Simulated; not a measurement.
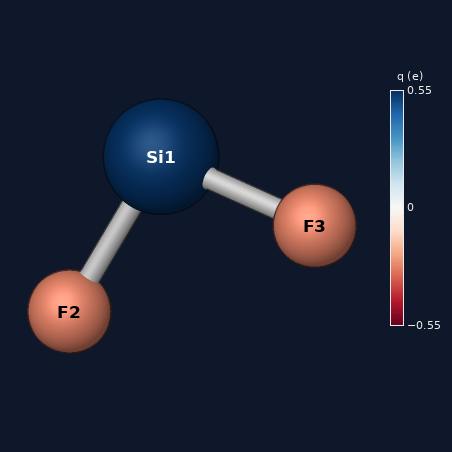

Atoms are coloured by their Mulliken charges. The computed structure is the end point of a PBE0-D4/def2-TZVP optimisation. Properties computed with RKS PBE0-D4/def2-TZVP.

Give the Mulliken charges atom by atom.

```json
{"atom": "Si1", "value (e)": "0.54"}
{"atom": "F2", "value (e)": "−0.27"}
{"atom": "F3", "value (e)": "−0.27"}
```

Mulliken values depend strongly on the basis set and can even reverse the polarity of a bond.

Time and hardware: the PBE0-D4/def2-TZVP vibrational analysis behind this (3 atoms in its input) took 3.9 s (wall time) on 2 threads of Arm Neoverse V2. The host was shared, so the time is rough. The program was a development build.
